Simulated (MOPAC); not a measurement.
Frequency calculation, with input and output: SiHCl2O

System: SiHCl2O, multiplicity 2, SMILES [O][SiH](Cl)Cl.
Method: PM6-DH2X, unrestricted, dispersion DH2X (MOPAC 23.2.5).

The geometry was optimised with PM6-DH2X.

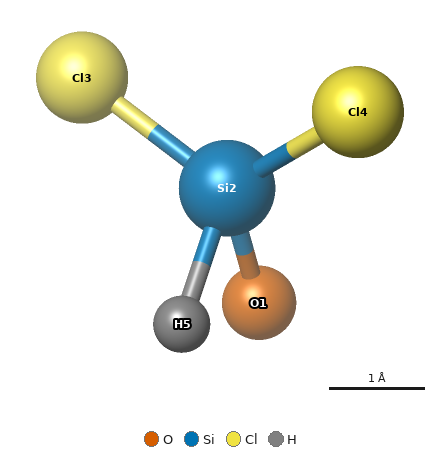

Figure 1. The structure as given in the input (ball-and-stick view, seen at a tilt; atoms are numbered from 1 in the order of the input). Bond lengths as drawn: Cl–Si 1.99 Å, H–Si 1.59 Å and O–Si 1.50 Å.

The input (job.mop)
```
pm6-dh2x thermo(200,600,200) force uhf aux(precision=6) threads=1
job Cl2HOSi
[O][SiH](Cl)Cl
O      0.298611 +1    -0.681012 +1     1.362535 +1
Si    -0.168177 +1    -0.022579 +1     0.094788 +1
Cl    -0.467327 +1     1.942418 +1     0.051185 +1
Cl    -1.079401 +1    -1.101730 +1    -1.304409 +1
H      1.372750 +1    -0.396160 +1     0.238160 +1
```

Run on 1 thread of AMD EPYC (Zen 3), 16 GiB of memory available, shared host.

Launched with:
```bash
mopac job.mop
```

The program's output
```
MOPAC v23.2.5
PM6-DH2X CALCULATION RESULTS

 *  PM6-DH2X   - CORRECT DISPERSION, HALOGEN AND HYDROGEN BOND TERMS USING PM6-DH2X
 *  UHF        - UNRESTRICTED HARTREE-FOCK CALCULATION
 *  FORCE      - FORCE CALCULATION SPECIFIED
 *  THREADS=1  - MULTI-THREADING NOT USED
 *  AUX        - OUTPUT AUXILIARY INFORMATION
 *  THERMO     - THERMODYNAMIC QUANTITIES TO BE CALCULATED
pm6-dh2x thermo(200,600,200) force uhf aux(precision=6) threads=1
 job Cl2HOSi
 [O][SiH](Cl)Cl
   ATOM   CHEMICAL          X               Y               Z
  NUMBER   SYMBOL      (ANGSTROMS)     (ANGSTROMS)     (ANGSTROMS)

     1       O          0.29861100  *  -0.68101200  *   1.36253500  *
     2      Si         -0.16817700  *  -0.02257900  *   0.09478800  *
     3      Cl         -0.46732700  *   1.94241800  *   0.05118500  *
     4      Cl         -1.07940100  *  -1.10173000  *  -1.30440900  *
     5       H          1.37275000  *  -0.39616000  *   0.23816000  *

          CARTESIAN COORDINATES

    NO.       ATOM           X           Y           Z

     1         O          0.2986     -0.6810      1.3625
     2        Si         -0.1682     -0.0226      0.0948
     3        Cl         -0.4673      1.9424      0.0512
     4        Cl         -1.0794     -1.1017     -1.3044
     5         H          1.3727     -0.3962      0.2382

           Empirical Formula: H O Si Cl2  =     5 atoms

      MOLECULAR POINT GROUP   :   Cs

          UHF CALCULATION, NO. OF ALPHA ELECTRONS =   13
                           NO. OF BETA  ELECTRONS =   12

          *********************************************
          *                                           *
          *                 WARNING                   *
          *                                           *
          *********************************************

          Dispersion parameters missing for Silicon

          *********************************************
          *                                           *
          *              END OF WARNING               *
          *                                           *
          *********************************************

          HEAT OF FORMATION =     -91.694287 KCALS/MOLE

          CARTESIAN COORDINATE DERIVATIVES

   NUMBER  ATOM         X            Y            Z

     1       O     -0.005758    -0.002181    -0.000058
     2      Si      0.008896     0.003727     0.004190
     3      Cl     -0.001553    -0.001535    -0.000189
     4      Cl     -0.000603    -0.001845    -0.002203
     5       H     -0.000990     0.001826    -0.001744

 DIPOLE           X         Y         Z       TOTAL
 POINT-CHG.     0.539    -0.349     1.857     1.965
 HYBRID         0.701     0.124    -0.660     0.971
 SUM            1.241    -0.225     1.197     1.738

          GRADIENT NORM =   0.01301

          TIME FOR SCF CALCULATION =    0.02

          TIME FOR DERIVATIVES     =    0.01

          MOLECULAR WEIGHT =  116.00

          ROTATIONAL CONSTANTS IN CM(-1)

          A =    0.17969663   B =    0.08179067   C =    0.05720785

           PRINCIPAL MOMENTS OF INERTIA IN UNITS OF 10**(-40)*GRAM-CM**2

          A =      155.7778   B =      342.2487   C =      489.3167

          ORIENTATION OF MOLECULE IN FORCE CALCULATION

    NO.       ATOM         X         Y         Z

     1          O      -1.8944   -0.0338    0.1796
     2         Si      -0.3916   -0.0338    0.1796
     3         Cl       0.5990    1.6900    0.1796
     4         Cl       0.5989   -1.6397   -0.4470
     5          H      -1.1548   -0.2921    1.5527

    FIRST DERIVATIVES WILL BE USED IN THE CALCULATION OF SECOND DERIVATIVES

          ESTIMATED TIME TO COMPLETE CALCULATION =        0.70 SECONDS

    FOR POINT-GROUP Cs   THERE ARE   2 UNIQUE SYMMETRY FUNCTIONS.

 STEP:   1 TIME =     0.02 SECS, INTEGRAL =      0.02 TIME LEFT: 172799.95
 STEP:   2 TIME =     0.02 SECS, INTEGRAL =      0.04 TIME LEFT: 172799.94
 STEP:   3 TIME =     0.03 SECS, INTEGRAL =      0.07 TIME LEFT: 172799.91
 STEP:   4 TIME =     0.03 SECS, INTEGRAL =      0.10 TIME LEFT: 172799.88
 STEP:   5 TIME =     0.03 SECS, INTEGRAL =      0.13 TIME LEFT: 172799.84
 STEP:   6 TIME =     0.03 SECS, INTEGRAL =      0.16 TIME LEFT: 172799.81
 STEP:   7 TIME =     0.02 SECS, INTEGRAL =      0.19 TIME LEFT: 172799.79
 STEP:   8 TIME =     0.03 SECS, INTEGRAL =      0.22 TIME LEFT: 172799.76
 STEP:   9 TIME =     0.02 SECS, INTEGRAL =      0.24 TIME LEFT: 172799.73
 STEP:  10                       INTEGRAL =      0.24 TIME LEFT: 172799.73
 STEP:  11                       INTEGRAL =      0.24 TIME LEFT: 172799.73
 STEP:  12                       INTEGRAL =      0.24 TIME LEFT: 172799.73
 STEP:  13 TIME =     0.03 SECS, INTEGRAL =      0.27 TIME LEFT: 172799.70
 STEP:  14 TIME =     0.02 SECS, INTEGRAL =      0.30 TIME LEFT: 172799.68
 STEP:  15 TIME =     0.03 SECS, INTEGRAL =      0.33 TIME LEFT: 172799.65

(To convert to Hartree/Bohr^2, multiply by (10^(-21) x N x a0^2)/(4.184 x 627.51) =  0.0642)

           FORCE MATRIX IN MILLIDYNES/ANGSTROM

                  O  1      Si  2      Cl  3      Cl  4       H  5
 ------------------------------------------------------------------
     O    1   3.818741
    Si    2   3.481136   7.425846
    Cl    3   0.245367   2.657603   2.921204
    Cl    4   0.244093   2.657919   0.135045   2.921204
     H    5   0.941271   1.960921   0.081149   0.081580   2.190303

          HEAT OF FORMATION =     -91.694287 KCALS/MOLE

          ZERO POINT ENERGY       7.879 KCAL/MOL

           NORMAL COORDINATE ANALYSIS (Total motion = 1 Angstrom)

   Root No.       1         2         3         4         5         6         7         8

                 1 A'      2 A'      1 A"      3 A'      2 A"      3 A"      4 A'      5 A'

                 150.2     218.0     259.6     441.2     444.6     614.5     621.5     808.6

           1   -0.1621    0.0788    0.0000    0.1951   -0.0000   -0.0000    0.0499    0.2074
           2   -0.0012    0.0423    0.4714    0.0045   -0.0071   -0.0363    0.0083   -0.0062
           3    0.0066   -0.2248    0.0887   -0.0242   -0.0013   -0.0068   -0.0439    0.0330
           4   -0.1508    0.0761   -0.0000    0.0712   -0.0000    0.0000   -0.0961   -0.1157
           5   -0.0148   -0.0558   -0.1051    0.0102   -0.0049    0.4292   -0.0042    0.0014
           6    0.0786    0.2965   -0.0198   -0.0544   -0.0009    0.0808    0.0221   -0.0076
           7    0.0994   -0.0440   -0.1328   -0.0781   -0.0104   -0.0866    0.0165    0.0082
           8   -0.1855    0.0160   -0.0651   -0.1210   -0.0121   -0.1650    0.0216    0.0114
           9   -0.0692   -0.0671   -0.0014    0.0038    0.0109   -0.0018    0.0011   -0.0022
          10    0.0994   -0.0440    0.1328   -0.0781    0.0104    0.0866    0.0165    0.0082
          11    0.1980    0.0095   -0.0611    0.1114   -0.0073   -0.1544   -0.0205   -0.0098
          12    0.0029   -0.0683   -0.0224    0.0475   -0.0146   -0.0583   -0.0069   -0.0062
          13   -0.2208   -0.2744   -0.0000    0.4137    0.0000   -0.0000    0.7242   -0.6452
          14   -0.0068   -0.0130   -0.1156   -0.0180    0.9327   -0.1509   -0.0535    0.0032
          15    0.0364    0.0691   -0.0218    0.0958    0.1755   -0.0284    0.2843   -0.0167

   Root No.       9

                 6 A'

                1953.6

           1   -0.0225
           2    0.0027
           3   -0.0142
           4    0.0217
           5    0.0045
           6   -0.0237
           7    0.0000
           8    0.0001
           9   -0.0001
          10    0.0000
          11   -0.0000
          12   -0.0001
          13   -0.2508
          14   -0.1677
          15    0.8909

           MASS-WEIGHTED COORDINATE ANALYSIS (NORMAL COORDINATES)

   Root No.       1         2         3         4         5         6         7         8

                 1 A'      2 A'      1 A"      3 A'      2 A"      3 A"      4 A'      5 A'

                 150.2     218.0     259.6     441.2     444.6     614.5     621.5     808.6

           1   -0.2969    0.1535    0.0000    0.4935   -0.0000   -0.0000    0.1985    0.6731
           2   -0.0023    0.0825    0.7991    0.0115   -0.0293   -0.0517    0.0329   -0.0202
           3    0.0120   -0.4382    0.1504   -0.0611   -0.0055   -0.0097   -0.1748    0.1072
           4   -0.3658    0.1964   -0.0000    0.2385   -0.0000    0.0000   -0.5066   -0.4978
           5   -0.0359   -0.1441   -0.2361    0.0343   -0.0270    0.8110   -0.0219    0.0062
           6    0.1908    0.7658   -0.0444   -0.1822   -0.0051    0.1526    0.1166   -0.0329
           7    0.2710   -0.1277   -0.3351   -0.2940   -0.0641   -0.1839    0.0978    0.0398
           8   -0.5057    0.0464   -0.1642   -0.4557   -0.0745   -0.3503    0.1280    0.0551
           9   -0.1887   -0.1947   -0.0034    0.0142    0.0673   -0.0038    0.0064   -0.0106
          10    0.2711   -0.1277    0.3351   -0.2940    0.0641    0.1839    0.0978    0.0398
          11    0.5397    0.0276   -0.1542    0.4193   -0.0449   -0.3277   -0.1215   -0.0475
          12    0.0080   -0.1982   -0.0565    0.1788   -0.0898   -0.1238   -0.0406   -0.0299
          13   -0.1015   -0.1342   -0.0000    0.2626    0.0000   -0.0000    0.7231   -0.5257
          14   -0.0031   -0.0064   -0.0492   -0.0114    0.9679   -0.0540   -0.0534    0.0026
          15    0.0167    0.0338   -0.0093    0.0608    0.1822   -0.0102    0.2839   -0.0136

   Root No.       9

                 6 A'

                1953.6

           1   -0.0932
           2    0.0111
           3   -0.0588
           4    0.1190
           5    0.0245
           6   -0.1302
           7    0.0003
           8    0.0004
           9   -0.0003
          10    0.0003
          11   -0.0003
          12   -0.0004
          13   -0.2607
          14   -0.1743
          15    0.9261

          DESCRIPTION OF VIBRATIONS

 VIBRATION          1    1A'         ATOM PAIR     ENERGY CONTRIBUTION    RADIAL
 FREQUENCY           150.22         Si2 -- Cl3         +29.6% (161.9%)      1.1%
 TRANSITION DIPOLE   0.5553         Si2 -- Cl4         +29.6% (161.9%)      1.1%
 TRAVEL (Ang.)       0.2079         Si2 -- H 5         +25.0% (148.8%)     78.6%
 REDUCED MASS       10.3876         O 1 -- Si2         +15.7% (117.9%)     12.6%
 EFFECTIVE MASS     43.4503
 FORCE CONSTANT      0.1381

 VIBRATION          2    2A'         ATOM PAIR     ENERGY CONTRIBUTION    RADIAL
 FREQUENCY           217.98         O 1 -- Si2         +28.8% (112.8%)      0.1%
 TRANSITION DIPOLE   1.8308         Si2 -- Cl3         +28.3% (111.8%)      0.0%
 TRAVEL (Ang.)       0.1559         Si2 -- Cl4         +28.3% (111.8%)      0.0%
 REDUCED MASS       12.7272         Si2 -- H 5         +14.5% ( 80.0%)     36.9%
 EFFECTIVE MASS     34.8215
 FORCE CONSTANT      0.3563

 VIBRATION          3    1A"         ATOM PAIR     ENERGY CONTRIBUTION    RADIAL
 FREQUENCY           259.55         O 1 -- Si2         +58.5% ( 91.8%)      0.0%
 TRANSITION DIPOLE   1.0364         Si2 -- H 5         +15.5% ( 47.2%)      0.0%
 TRAVEL (Ang.)       0.1752         Si2 -- Cl4         +13.0% ( 43.3%)      9.2%
 REDUCED MASS        8.4641         Si2 -- Cl3         +13.0% ( 43.3%)      9.2%
 EFFECTIVE MASS     21.7333
 FORCE CONSTANT      0.3359

 VIBRATION          4    3A'         ATOM PAIR     ENERGY CONTRIBUTION    RADIAL
 FREQUENCY           441.15         Si2 -- Cl4         +31.5% ( 69.8%)     84.7%
 TRANSITION DIPOLE   1.3782         Si2 -- Cl3         +31.5% ( 69.8%)     84.7%
 TRAVEL (Ang.)       0.1441         Si2 -- H 5         +18.8% ( 53.9%)     68.4%
 REDUCED MASS        7.3588         O 1 -- Si2         +18.1% ( 52.9%)     81.1%
 EFFECTIVE MASS     28.3962
 FORCE CONSTANT      0.8438

 VIBRATION          5    2A"         ATOM PAIR     ENERGY CONTRIBUTION    RADIAL
 FREQUENCY           444.62         Si2 -- H 5         +98.9% ( 97.7%)      0.0%
 TRANSITION DIPOLE   0.2764         Si2 -- Cl4          +0.5% (  6.9%)     46.0%
 TRAVEL (Ang.)       0.3969         Si2 -- Cl3          +0.5% (  6.9%)     46.0%
 REDUCED MASS        0.9626
 EFFECTIVE MASS      1.5006
 FORCE CONSTANT      0.1121

 VIBRATION          6    3A"         ATOM PAIR     ENERGY CONTRIBUTION    RADIAL
 FREQUENCY           614.46         Si2 -- Cl3         +30.3% ( 85.6%)     85.8%
 TRANSITION DIPOLE   7.7398         Si2 -- Cl4         +30.3% ( 85.6%)     85.8%
 TRAVEL (Ang.)       0.0862         O 1 -- Si2         +19.8% ( 69.2%)      0.0%
 REDUCED MASS       14.7667         Si2 -- H 5         +19.7% ( 69.1%)      0.0%
 EFFECTIVE MASS     30.1660
 FORCE CONSTANT      3.2849

 VIBRATION          7    4A'         ATOM PAIR     ENERGY CONTRIBUTION    RADIAL
 FREQUENCY           621.47         Si2 -- H 5         +44.7% ( 89.7%)     12.6%
 TRANSITION DIPOLE   0.2909         O 1 -- Si2         +22.9% ( 64.2%)     85.0%
 TRAVEL (Ang.)       0.2060         Si2 -- Cl4         +16.2% ( 54.0%)     46.5%
 REDUCED MASS        2.5574         Si2 -- Cl3         +16.2% ( 54.0%)     46.5%
 EFFECTIVE MASS     12.7254
 FORCE CONSTANT      0.5820

 VIBRATION          8    5A'         ATOM PAIR     ENERGY CONTRIBUTION    RADIAL
 FREQUENCY           808.59         O 1 -- Si2         +53.6% ( 83.1%)     98.5%
 TRANSITION DIPOLE   2.2290         Si2 -- H 5         +26.1% ( 58.0%)     80.4%
 TRAVEL (Ang.)       0.1257         Si2 -- Cl3         +10.1% ( 36.1%)     33.0%
 REDUCED MASS        5.2787         Si2 -- Cl4         +10.1% ( 36.1%)     33.0%
 EFFECTIVE MASS     14.8591
 FORCE CONSTANT      2.0335

 VIBRATION          9    6A'         ATOM PAIR     ENERGY CONTRIBUTION    RADIAL
 FREQUENCY          1953.59         Si2 -- H 5         +99.0% ( 98.8%)     97.5%
 TRANSITION DIPOLE   1.1231         O 1 -- Si2          +0.5% (  7.3%)     89.5%
 TRAVEL (Ang.)       0.1904         Si2 -- Cl4          +0.2% (  4.9%)     20.3%
 REDUCED MASS        0.9519         Si2 -- Cl3          +0.2% (  4.9%)     20.3%
 EFFECTIVE MASS      1.4330
 FORCE CONSTANT      2.1404

      SYMMETRY NUMBER FOR POINT-GROUP Cs  =  1

          SYSTEM IS A GROUND STATE

 [O][SiH](Cl)Cl
 job Cl2HOSi

          MOLECULE IS NOT LINEAR

          THERE ARE  9 GENUINE VIBRATIONS IN THIS SYSTEM
          THIS THERMODYNAMICS CALCULATION IS LIMITED TO
          MOLECULES WHICH HAVE NO INTERNAL ROTATIONS

                    CALCULATED THERMODYNAMIC PROPERTIES
                                          *
   TEMP. (K)   PARTITION FUNCTION   H.O.F.    ENTHALPY  HEAT CAPACITY ENTROPY
                                   KCAL/MOL   CAL/MOLE    CAL/K/MOL  CAL/K/MOL

 298.00  VIB.     0.6067D+01                  1608.8610    10.8512     8.9816
         ROT.     0.1822D+06                   888.2803     2.9808    27.0516
         INT.     0.1105D+07                  2497.1413    13.8320    36.0331
         TRA.     0.1208D+28                  1480.4672     4.9680    40.1582
         TOT.                      -91.694    3977.6085    18.8000    76.1913

 200.00  VIB.     0.2528D+01                   678.4748     7.8879     5.2350
         ROT.     0.1002D+06                   596.1613     2.9808    25.8629
         INT.     0.2532D+06                  1274.6360    10.8687    31.0979
         TRA.     0.6641D+27                   993.6021     4.9680    38.1770
         TOT.                      -93.404    2268.2382    15.8367    69.2749

 400.00  VIB.     0.1524D+02                  2817.5921    12.6958    12.4567
         ROT.     0.2834D+06                  1192.3226     2.9808    27.9290
         INT.     0.4318D+07                  4009.9146    15.6766    40.3857
         TRA.     0.1878D+28                  1987.2043     4.9680    41.6206
         TOT.                      -89.675    5997.1189    20.6446    82.0063

 600.00  VIB.     0.8084D+02                  5575.6145    14.6508    18.0214
         ROT.     0.5205D+06                  1788.4838     2.9808    29.1377
         INT.     0.4208D+08                  7364.0983    17.6316    47.1591
         TRA.     0.3451D+28                  2980.8064     4.9680    43.6350
         TOT.                      -85.327   10344.9047    22.5996    90.7941

   *: NOTE: HEATS OF FORMATION ARE RELATIVE TO THE
            ELEMENTS IN THEIR STANDARD STATE AT 298K
              (=  Standard Enthalpy of Formation).

            Hvib:  Zero-point energy is not included.
                   frequencies of less than zero cm-1 are not included.
            Hrot = (3/2)RT
            Htra = (3/2)RT + pV = (5/2)RT

            Heat capacity is Cp, not Cv

           FORCE CONSTANT IN CARTESIAN COORDINATES (Millidynes/A)

    ATOM   CHEMICAL       X               Y               Z
   NUMBER   SYMBOL  FORCE CONSTANT  FORCE CONSTANT  FORCE CONSTANT

      1       O        3.724482        0.430865        0.414462
      2      Si        5.479329        4.236275        1.896694
      3      Cl        0.942678        2.168638        0.077905
      4      Cl        0.942554        1.892138        0.354529
      5       H        0.389870        0.180246        1.966875

 *                    *
 * JOB ENDED NORMALLY *
 *                    *

 TOTAL JOB TIME:             0.36 SECONDS

 == MOPAC DONE ==
```

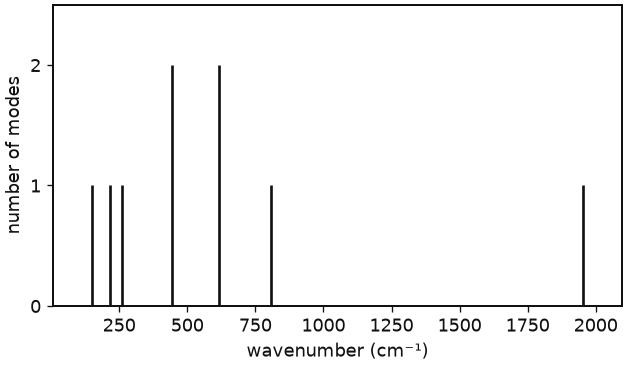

Figure 2. Harmonic vibrational wavenumbers from the force constants; neighbouring modes closer than 8 cm⁻¹ are counted in one stick. 9 modes from 150 to 1954 cm⁻¹, none imaginary.

Summary

```json
{"quantity": "outcome", "value": "converged"}
{"quantity": "heat of formation", "value": "−91.69 kcal/mol"}
{"quantity": "basis functions", "value": "32"}
{"quantity": "zero-point energy", "value": "0.012556 hartree"}
{"quantity": "wavenumbers, lowest and highest", "value": "150 and 1954 cm⁻¹"}
{"quantity": "peak memory", "value": "0.069 GiB"}
```

Remarks

MOPAC's energies along a path are heats of formation.
